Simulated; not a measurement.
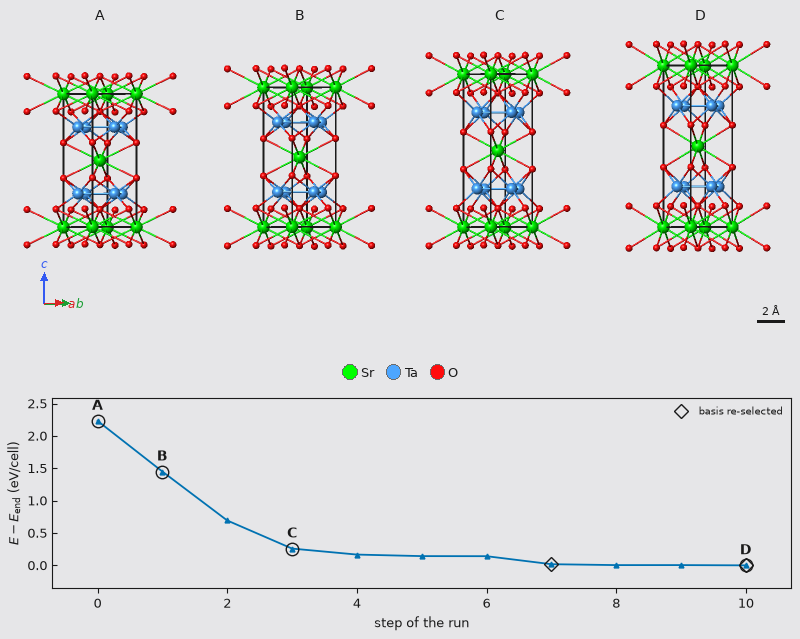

Frames of a relaxation of solid SrTa2O2 (a generated structure, set up in I4/mmm) (coarse preliminary run), marked on the history of the run. Style: ball-and-stick. Shown: the conventional cell (2 times the calculation's cell), from a free direction. Lengths and directions refer to the drawn axes.

Level of theory: DFT PBE, scalar-relativistic, plane waves, PAW.

Input file:
```yaml
crystal:
  lattice:
    - [-1.97181645, 1.97181645, 4.98714815]
    - [1.97181645, -1.97181645, 4.98714815]
    - [1.97181645, 1.97181645, -4.98714815]
  atoms:
    - { symbol: Sr, position: [0.0, 0.0, 0.0] }
    - { symbol: Ta, position: [0.25, 0.75, 0.5] }
    - { symbol: Ta, position: [0.75, 0.25, 0.5] }
    - { symbol: O, position: [0.63236499, 0.63236499, 0.0] }
    - { symbol: O, position: [0.36763501, 0.36763501, 0.0] }
basis:
  ecutwfc: 420
kpoints:
  mp_grid: { grid: [6, 6, 6] }
hamiltonian:
  xc: pbe
scf:
  occupations: { method: gaussian, width: 0.1 }
  lower_state_search: "off"
output:
  forces: true
  stress: true
  eigenvalues: true
relax:
  adjacent_minimum: "off"
  f_tol: 0.04
  max_steps: 70
  cell: { stress_tol: 0.4 }
```

Launched with:
```bash
dft run input.yaml --threads 1 --pin off --max-ram 2560MiB --backend cpu --events-out ev --progress --plain --runs-dir out
```

Describe the path.

Answer. Over 8 accepted moves (10 points after the start) the energy falls by 2.232 eV per cell of the calculation. The largest force component goes from 0.052 to 0.0041 eV/Å. Pressure: 5.67 GPa at the start and −0.02 GPa at the end. At 2 points the geometry stayed and the basis and grid were re-selected for the new cell (energy shift of 0.124 eV per cell of the calculation at most each time). The largest moves relative to the cell, 0.027 Å, are those of O4 and O5. O4 goes along −c. Sr and Ta stay in place. The drawn cell changes as follows: a = b 3.944 → 3.722 Å (−5.6 %), c 9.974 → 12.099 Å (+21.3 %); the volume changes by +8.0 %. Some distances before and after: Sr1–Ta2 3.179 → 3.551 Å, Ta2–Ta3 2.789 → 2.632 Å, Ta2–O4 2.295 → 2.359 Å, Sr1–O4 3.085 → 3.067 Å. The space group stays I4/mmm (No. 139). Energy changes below include the shifts from bases selected anew. From step 0 to 1: volume +2.4 %, energy −0.783 eV per cell of the calculation. From step 1 to 3: O atoms move most (0.13 Å), energy −1.190 eV per cell of the calculation. From step 3 to 10: O atoms move most (0.10 Å), volume +5.6 %, energy −0.259 eV per cell of the calculation.

The PBE cell relaxation behind this (5 atoms in its input) took 63 s on one thread of Intel Xeon at 2.7 GHz, with a peak memory of 0.41 GiB. The host was shared, and the program was a development build.
